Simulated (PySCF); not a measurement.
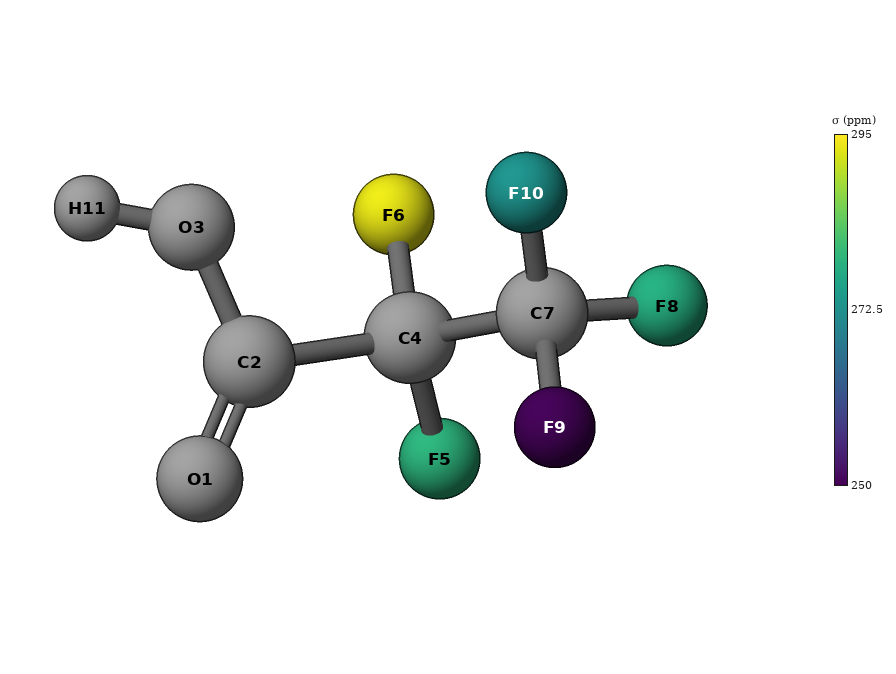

Atoms are coloured by their isotropic NMR shieldings (F only, the others grey). Geometry: a frame of a GFN2-xTB molecular-dynamics simulation, not a minimum. Method: GIAO PBE0/pcSseg-1 NMR shielding, non-relativistic, gas phase (PySCF 2.14.0).

Give the isotropic NMR shieldings of the F atoms atom by atom.

```json
{"atom": "F5", "σ (ppm)": "279.1"}
{"atom": "F6", "σ (ppm)": "293.3"}
{"atom": "F8", "σ (ppm)": "278.0"}
{"atom": "F9", "σ (ppm)": "250.6"}
{"atom": "F10", "σ (ppm)": "272.9"}
```

The PBE0/pcSseg-1 NMR shielding run behind this (11 atoms in its input) took 53 s of wall time on one thread (processor not recorded).
